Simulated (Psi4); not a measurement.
# CH5BeN (BeMe(NH2)) at CCSD(T)/aug-cc-pVDZ

What is the energy change on altering one bond length of CH5BeN (BeMe(NH2)) at CCSD(T)/aug-cc-pVDZ? 

The results are computed with Psi4 1.11.

### Step 1. The structure to begin with

CH5BeN has 8 atoms, charge 0, and is taken as a singlet. As SMILES, `[CH3][Be][NH2]`. The shape comes from GFN2-xTB, which is rough for such elements, and wasn't checked as a minimum.

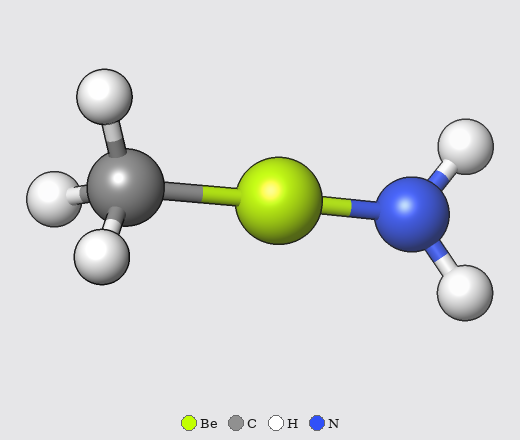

Viewed from a chosen angle; beryllium green, carbon grey, hydrogen white, nitrogen blue.

### Step 2. The energy at CCSD(T)/aug-cc-pVDZ

The input, ch5ben.py:

```python
import psi4

psi4.set_memory(1600000000)
psi4.set_num_threads(1)
psi4.set_output_file('run.log', False)

mol = psi4.geometry("""
0 1
Be     0.010610    -0.009070    -0.310080
C     -0.001530    -0.017480     1.418010
H      0.076390     0.971210     1.866650
H      0.807740    -0.592530     1.864870
H     -0.910090    -0.444960     1.840100
N      0.006290     0.020430    -1.820140
H      0.806980     0.031590    -2.431050
H     -0.796400     0.040810    -2.428360
symmetry c1
""")

psi4.set_options({
    'basis': 'aug-cc-pVDZ',
    'reference': 'rhf',
    'puream': True,
    'e_convergence': 1e-09,
    'd_convergence': 1e-08,
    'scf_type': 'pk',
    'num_frozen_docc': 2,
})

energy_value, wavefunction = psi4.energy('ccsd(t)', molecule=mol, return_wfn=True)
print('E =', round(energy_value, 9))
```

The run is started by

```console
$ python ch5ben.py
```

run.log:

```text
h
    h
    h

    -----------------------------------------------------------------------

    Memory:     1.5 GiB
    Threads:    1
                ecpint, einsums, f̶o̶r̶t̶e̶, gauxc, gcp, g̶d̶m̶a̶, geometric, g̶p̶u̶_̶d̶f̶c̶c̶,
                i̶n̶t̶e̶g̶r̶a̶t̶o̶r̶x̶x̶, i̶p̶i̶, libefp, m̶d̶i̶, m̶p̶2̶d̶, m̶r̶c̶c̶, ooo,
                o̶p̶e̶n̶f̶e̶r̶m̶i̶o̶n̶p̶s̶i̶4̶, pcmsolver, p̶s̶i̶4̶f̶o̶c̶k̶c̶i̶, p̶s̶i̶x̶a̶s̶,
                p̶y̶e̶i̶n̶s̶u̶m̶s̶, r̶e̶s̶p̶, s̶i̶m̶i̶n̶t̶, s̶n̶s̶m̶p̶2̶,
                v̶2̶r̶d̶m̶_̶c̶a̶s̶s̶c̶f̶

   => Loading Basis Set <=

    Name: AUG-CC-PVDZ
    Role: ORBITAL
    Keyword: BASIS

         ---------------------------------------------------------
                                   SCF
                              RHF Reference
                        1 Threads,   1525 MiB Core
         ---------------------------------------------------------

  ==> Geometry <==

    Molecular point group: c1
    Full point group: C1

    Geometry (in Angstrom), charge = 0, multiplicity = 1:

[... 88 lines left out ...]
   @RHF iter   1:  -109.66880383783634   -9.92380e-01   6.28820e-03 ADIIS/DIIS
[... 2 lines left out ...]
   @RHF iter   4:  -109.92227228132126   -1.54401e-03   1.49069e-04 ADIIS/DIIS
[... 2 lines left out ...]
   @RHF iter   7:  -109.92252286255459   -6.37303e-07   1.47210e-06 DIIS
[... 2 lines left out ...]
   @RHF iter  10:  -109.92252291293815   -9.31948e-11   1.31631e-08 DIIS
[... 24 lines left out ...]
    Final Occupation by Irrep:
[... 10 lines left out ...]
    One-Electron Energy =                -249.3504700395469058
[... 16 lines left out ...]
 Dipole X            :          0.0441879           -0.0385299            0.0056580
[... 22 lines left out ...]
 OEINTS: Overlap, kinetic, potential, dipole, and quadrupole integrals
[... 73 lines left out ...]
	SCF energy                   =   -109.92252291294170
[... 2 lines left out ...]
	Reference energy             =   -109.92252291294109
[... 49 lines left out ...]
    Iterations converged.
[... 23 lines left out ...]
      5   5  22  22        -0.0133684381

    SCF energy       (wfn)                    = -109.922522912941702
    Reference energy (file100)                = -109.922522912941091

    Opposite-spin MP2 correlation energy      =   -0.298146901016507
    Same-spin MP2 correlation energy          =   -0.088517706605386
    Singles MP2 correlation energy            =   -0.000000000000000
    MP2 correlation energy                    =   -0.386664607621894
      * MP2 total energy                      = -110.309187520562986

    Opposite-spin CCSD correlation energy     =   -0.336757900648094
    Same-spin CCSD correlation energy         =   -0.081850744837185
    Singles CCSD correlation energy           =    0.000000000000000
    CCSD correlation energy                   =   -0.418608645485274
      * CCSD total energy                     = -110.341131558426369

            **************************
            *                        *
            *        CCTRIPLES       *
            *                        *
            **************************

    Wave function   =    CCSD_T
    Reference wfn   =      RHF

    Nuclear Rep. energy (wfn)                =   51.148315421945938
    SCF energy          (wfn)                = -109.922522912941702
    Reference energy    (file100)            = -109.922522912941091
    CCSD energy         (file100)            =   -0.418608645485274
    Total CCSD energy   (file100)            = -110.341131558426369

    Number of ijk index combinations:              165
    Approx. words needed per explicit thread:         4370908
    Number of threads for explicit ijk threading:    1

    MKL num_threads set to 1 for explicit threading.

    (T) energy                                =   -0.012446445317544
      * CCSD(T) total energy                  = -110.353578003743905
```

On the terminal:

```text
E = -110.353578004
```

Wall time 92 s (1 thread of Intel Xeon Platinum 8259CL at 2.50GHz (Skylake/Cascade Lake), shared host); peak memory 1.3 GiB.

### Step 3. The distorted shape

The input, calc.py:

```python
import psi4

psi4.set_memory('1600 MB')
psi4.set_num_threads(1)
psi4.set_output_file('run.log', False)

m = psi4.geometry("""
0 1
Be    -0.051725    -0.800003    -0.668983
C     -0.063865    -0.808413     1.059107
H      0.076390     0.971210     1.866650
H      0.745405    -1.383463     1.505967
H     -0.972425    -1.235893     1.481197
N     -0.056045    -0.770503    -2.179043
H      0.744645    -0.759343    -2.789953
H     -0.858735    -0.750123    -2.787263
units angstrom
symmetry c1
no_reorient
no_com
""")

psi4.set_options(dict(basis='aug-cc-pVDZ', puream=True, e_convergence=1e-09, d_convergence=1e-08, scf_type='pk', num_frozen_docc=2))

energy_value, wavefunction = psi4.energy("ccsd(t)", molecule=m, return_wfn=True)
print('E =', round(energy_value, 9))
```

The run is started by

```console
$ python calc.py
```

run.log:

```text
h
    h
    h

    -----------------------------------------------------------------------

    Memory:     1.5 GiB
    Threads:    1
                ecpint, einsums, f̶o̶r̶t̶e̶, gauxc, gcp, g̶d̶m̶a̶, geometric, g̶p̶u̶_̶d̶f̶c̶c̶,
                i̶n̶t̶e̶g̶r̶a̶t̶o̶r̶x̶x̶, i̶p̶i̶, libefp, m̶d̶i̶, m̶p̶2̶d̶, m̶r̶c̶c̶, ooo,
                o̶p̶e̶n̶f̶e̶r̶m̶i̶o̶n̶p̶s̶i̶4̶, pcmsolver, p̶s̶i̶4̶f̶o̶c̶k̶c̶i̶, p̶s̶i̶x̶a̶s̶,
                p̶y̶e̶i̶n̶s̶u̶m̶s̶, r̶e̶s̶p̶, s̶i̶m̶i̶n̶t̶, s̶n̶s̶m̶p̶2̶,
                v̶2̶r̶d̶m̶_̶c̶a̶s̶s̶c̶f̶

   => Loading Basis Set <=

    Name: AUG-CC-PVDZ
    Role: ORBITAL
    Keyword: BASIS

         ---------------------------------------------------------
                                   SCF
                              RHF Reference
                        1 Threads,   1525 MiB Core
         ---------------------------------------------------------

  ==> Geometry <==

    Molecular point group: c1
    Full point group: C1

    Geometry (in Angstrom), charge = 0, multiplicity = 1:

[... 85 lines left out ...]
                        Total Energy        Delta E     RMS |[F,P]|
[... 3 lines left out ...]
   @RHF iter   2:  -109.66572295982701   -2.10966e-01   4.21288e-03 DIIS/ADIIS
[... 2 lines left out ...]
   @RHF iter   5:  -109.79044755242037   -2.32366e-04   3.72688e-05 DIIS
[... 2 lines left out ...]
   @RHF iter   8:  -109.79047509267545   -2.65386e-07   7.64638e-07 DIIS
[... 2 lines left out ...]
   @RHF iter  11:  -109.79047511426009   -1.74907e-10   1.44800e-08 DIIS
[... 24 lines left out ...]
    Final Occupation by Irrep:
[... 10 lines left out ...]
    One-Electron Energy =                -245.2881113754486933
[... 16 lines left out ...]
 Dipole X            :          2.3130422           -2.3567247           -0.0436825
[... 22 lines left out ...]
 OEINTS: Overlap, kinetic, potential, dipole, and quadrupole integrals
[... 73 lines left out ...]
	SCF energy                   =   -109.79047511426702
[... 2 lines left out ...]
	Reference energy             =   -109.79047511426644
[... 49 lines left out ...]
    Iterations converged.
[... 23 lines left out ...]
      8   8   4  17        -0.0343826313

    SCF energy       (wfn)                    = -109.790475114267025
    Reference energy (file100)                = -109.790475114266442

    Opposite-spin MP2 correlation energy      =   -0.308097441524960
    Same-spin MP2 correlation energy          =   -0.086805702854490
    Singles MP2 correlation energy            =   -0.000000000000000
    MP2 correlation energy                    =   -0.394903144379450
      * MP2 total energy                      = -110.185378258645898

    Opposite-spin CCSD correlation energy     =   -0.357715047064540
    Same-spin CCSD correlation energy         =   -0.079278419138062
    Singles CCSD correlation energy           =    0.000000000000000
    CCSD correlation energy                   =   -0.436993466202596
      * CCSD total energy                     = -110.227468580469036

            **************************
            *                        *
            *        CCTRIPLES       *
            *                        *
            **************************

    Wave function   =    CCSD_T
    Reference wfn   =      RHF

    Nuclear Rep. energy (wfn)                =   49.305511529157016
    SCF energy          (wfn)                = -109.790475114267025
    Reference energy    (file100)            = -109.790475114266442
    CCSD energy         (file100)            =   -0.436993466202596
    Total CCSD energy   (file100)            = -110.227468580469036

    Number of ijk index combinations:              165
    Approx. words needed per explicit thread:         4370908
    Number of threads for explicit ijk threading:    1

    MKL num_threads set to 1 for explicit threading.

    (T) energy                                =   -0.016099589614058
      * CCSD(T) total energy                  = -110.243568170083094
```

The script printed:

```text
E = -110.24356817
```

Wall time 97 s (1 thread of Intel Xeon Platinum 8259CL at 2.50GHz (Skylake/Cascade Lake), shared host); peak memory 1.3 GiB.

### Step 4. Outcome

Level: CCSD(T)/aug-cc-pVDZ, 2 core orbitals frozen.

| quantity | value |
| --- | --- |
| first shape: total energy | -110.35358 Eh |
| first shape: HOMO energy (Hartree–Fock orbitals) | -10.62 eV |
| first shape: LUMO energy (Hartree–Fock orbitals) | 0.60 eV |
| first shape: HOMO–LUMO gap (Hartree–Fock orbitals) | 11.23 eV |
| first shape: correlation energy (2 core orbitals frozen) | -431.1 mEh |
| first shape: (T) correction | -12.45 mEh |
| first shape: T1 diagnostic | 0.010 |
| distorted shape: total energy | -110.24357 Eh |
| distorted shape: HOMO energy (Hartree–Fock orbitals) | -9.76 eV |
| distorted shape: LUMO energy (Hartree–Fock orbitals) | 0.52 eV |
| distorted shape: HOMO–LUMO gap (Hartree–Fock orbitals) | 10.28 eV |
| distorted shape: correlation energy (2 core orbitals frozen) | -453.1 mEh |
| distorted shape: (T) correction | -16.10 mEh |
| distorted shape: T1 diagnostic | 0.020 |
| energy change with the C2–H3 bond stretched from 1.089 to 1.959 Å | 2.994 eV |

In words: One bond (distorted shape) is far stretched, which a spin-restricted single reference describes badly; perturbation theory on it can break down and give far too much correlation. With the C2–H3 bond stretched from 1.089 to 1.959 Å the energy rises by 2.99 eV (69 kcal/mol). The first shape isn't relaxed at this level, so the change isn't measured from a minimum. A restricted reference can't describe the breaking bond well at this length. The triples (first shape) make up 2.9 % of the correlation energy. The T1 diagnostic (distorted shape) of 0.020 is above the customary mark of 0.02, so a single reference may not serve. The triples (distorted shape) make up 3.6 % of the correlation energy.
